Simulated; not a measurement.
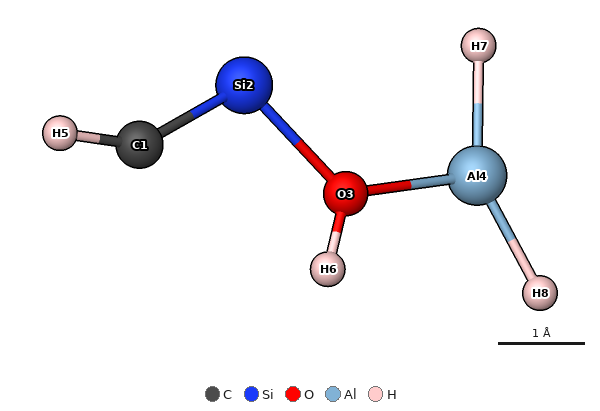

Fig. 1: The structure as given in the input (ball-and-stick view, seen at a tilt; atoms are numbered from 1 in the order of the input). Sticks mark near contacts.

## CH$_{4}$AlOSi: a changed input and its effect

System: CH$_{4}$AlOSi, charge +1, SMILES C#[Si][OH+][AlH2].
Method of run A: RKS wB97M-V/def2-TZVPP.

The geometry comes from this level: PBE0-D4/def2-TZVP. Text and figures count atoms from 1; the logs count them from 0 in places.

## Input file, run A
```yaml
crystal:
  periodic: [false, false, false]
  atoms:
    - {symbol: C, position_ang: [-0.114556, 2.507435, -0.460567]}
    - {symbol: Si, position_ang: [-0.429796, 0.927986, -0.961227]}
    - {symbol: O, position_ang: [0.137188, -0.197205, 0.296685]}
    - {symbol: Al, position_ang: [0.037292, -2.041852, 0.261472]}
    - {symbol: H, position_ang: [-0.173236, 3.567903, -0.675844]}
    - {symbol: H, position_ang: [0.534967, 0.233474, 1.068340]}
    - {symbol: H, position_ang: [-0.645136, -2.381530, -1.099062]}
    - {symbol: H, position_ang: [0.653277, -2.616213, 1.570204]}
basis:
  gaussian: {orbitals: def2-TZVPP}
total_charge: 1
hamiltonian: {xc: {name: wB97M-V}}
```

Launched with:
```bash
dft run in.yaml --threads 2 --pin off --events-out ev --progress --plain --max-ram 4352MiB
```

Hardware: 2 threads of Intel Xeon, 11 GiB of memory available, shared host.

## Output (run A)
```
Functional definition: wB97M-V
  parameter omega = 0.3/bohr
  parameter cx = 0.15
  parameter cx01 = 1.007
  parameter cx10 = 0.259
  parameter css00 = 0.443
  parameter css04 = -1.437
  parameter css10 = -4.535
  parameter css20 = -3.390
  parameter css43 = 4.278
  parameter cos00 = 1.000
  parameter cos10 = 1.358
  parameter cos20 = 2.924
  parameter cos21 = -8.812
  parameter cos60 = -1.390
  parameter cos61 = 9.142
  parameter b = 6.0
  parameter c = 0.01
  gx(w, u) = 1 - cx + cx01*u + cx10*w
  gss(w, u) = css00 + css04*u^4 + css10*w + css20*w^2 + css43*w^4*u^3
  gos(w, u) = cos00 + cos10*w + (cos20 + cos21*u)*w^2 + (cos60 + cos61*u)*w^6
  exchange = spin_sum(e_x_unif_sr(omega)*gx(b97_w, b97_u_x)) + cx*exact_x_sr(omega) + exact_x_lr(omega)
  correlation = spin_sum(e_c_pw_mod_same_spin*gss(b97_w, b97_u_same))
      + integral(e_c_pw_mod_opposite_spin*gos(b97_w_opposite, b97_u_opposite)) + vv10(b, c)
1130 factors; their error is unknown
265 factors; integrals over basis functions are off by at most 1.4e-5 eV
mean field evaluation 1: about -17597.6281 eV, gradient 8.6e1 eV
mean field evaluation 2: about -17586.7971 eV, gradient 1.0e2 eV
mean field evaluation 4: about -17612.6218 eV, gradient 1.2e1 eV
mean field evaluation 8: about -17613.0201 eV, gradient 1.5e-1 eV
mean field evaluation 16: about -17613.0310 eV, gradient 4.0e-4 eV
mean field -17613.03103131 eV, -647.2669518593 hartree, gradient 8.6e-5 eV, S^2 0.000000; 0 other end points of the search recorded, 0 dependent functions left out
reference -17613.03108727 eV, -647.2669539158 hartree; 22, 22 occupied and 180, 180 virtual orbitals, 1130 factors
Total energy: -17613.03108727 eV, -647.2669539158 hartree
```

For run B the input was changed thus:
```diff
-    - {symbol: C, position_ang: [-0.114556, 2.507435, -0.460567]}
-    - {symbol: Si, position_ang: [-0.429796, 0.927986, -0.961227]}
-    - {symbol: O, position_ang: [0.137188, -0.197205, 0.296685]}
-    - {symbol: Al, position_ang: [0.037292, -2.041852, 0.261472]}
-    - {symbol: H, position_ang: [-0.173236, 3.567903, -0.675844]}
-    - {symbol: H, position_ang: [0.534967, 0.233474, 1.068340]}
-    - {symbol: H, position_ang: [-0.645136, -2.381530, -1.099062]}
-    - {symbol: H, position_ang: [0.653277, -2.616213, 1.570204]}
+    - {symbol: C, position_ang: [-0.037500, 0.942568, -1.138584]}
+    - {symbol: Si, position_ang: [-0.182188, 0.697739, -2.828019]}
+    - {symbol: O, position_ang: [0.170038, 0.176609, 1.854288]}
+    - {symbol: Al, position_ang: [0.001682, -0.457500, 0.080134]}
+    - {symbol: H, position_ang: [0.039019, 1.952622, -0.722966]}
+    - {symbol: H, position_ang: [0.230105, 1.103557, 2.123276]}
+    - {symbol: H, position_ang: [0.208773, -0.396901, 2.632721]}
+    - {symbol: H, position_ang: [-0.048432, -2.005225, 0.261526]}
```

Predict how the results change.

With the same method and basis, run B lies 64.1 kcal/mol lower.

## Output (run B)
```
Functional definition: wB97M-V
  parameter omega = 0.3/bohr
  parameter cx = 0.15
  parameter cx01 = 1.007
  parameter cx10 = 0.259
  parameter css00 = 0.443
  parameter css04 = -1.437
  parameter css10 = -4.535
  parameter css20 = -3.390
  parameter css43 = 4.278
  parameter cos00 = 1.000
  parameter cos10 = 1.358
  parameter cos20 = 2.924
  parameter cos21 = -8.812
  parameter cos60 = -1.390
  parameter cos61 = 9.142
  parameter b = 6.0
  parameter c = 0.01
  gx(w, u) = 1 - cx + cx01*u + cx10*w
  gss(w, u) = css00 + css04*u^4 + css10*w + css20*w^2 + css43*w^4*u^3
  gos(w, u) = cos00 + cos10*w + (cos20 + cos21*u)*w^2 + (cos60 + cos61*u)*w^6
  exchange = spin_sum(e_x_unif_sr(omega)*gx(b97_w, b97_u_x)) + cx*exact_x_sr(omega) + exact_x_lr(omega)
  correlation = spin_sum(e_c_pw_mod_same_spin*gss(b97_w, b97_u_same))
      + integral(e_c_pw_mod_opposite_spin*gos(b97_w_opposite, b97_u_opposite)) + vv10(b, c)
1130 factors; their error is unknown
265 factors; integrals over basis functions are off by at most 5.6e-5 eV
mean field evaluation 1: about -17597.6303 eV, gradient 9.6e1 eV
mean field evaluation 2: about -17589.6541 eV, gradient 1.0e2 eV
mean field evaluation 4: about -17615.7456 eV, gradient 4.8e0 eV
mean field evaluation 8: about -17615.8094 eV, gradient 2.6e-1 eV
mean field evaluation 16: about -17615.8096 eV, gradient 3.0e-5 eV
mean field -17615.80960457 eV, -647.3690625434 hartree, gradient 3.0e-5 eV, S^2 0.000000; 0 other end points of the search recorded, 0 dependent functions left out
reference -17615.80965585 eV, -647.3690644277 hartree; 22, 22 occupied and 180, 180 virtual orbitals, 1130 factors
Total energy: -17615.80965585 eV, -647.3690644277 hartree
```

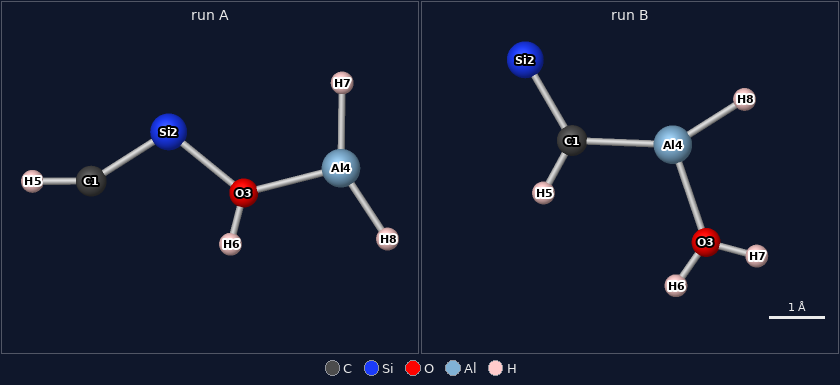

Fig. 2: The two input geometries at one scale (ball-and-stick view, seen on its broad side). The largest move after the best rigid fit is that of H7, 3.17 Å. Largest moves by element: H 3.17 Å, Si 1.76 Å, Al 1.68 Å, C 1.35 Å, O 1.20 Å. Among the contacts that change: Si2–O3 1.780 → 4.724 Å, C1–Al4 4.609 → 1.857 Å, O3–H7 2.708 → 0.968 Å, Al4–H7 1.560 → 2.562 Å.

## The two runs side by side

| quantity | run A | run B |
| --- | --- | --- |
| outcome | converged | converged |
| total energy (hartree) | −647.266954 | −647.369064 |
| basis functions | 202 | 202 |
| wall time (shared host) | 8.5 s | 6.5 s |
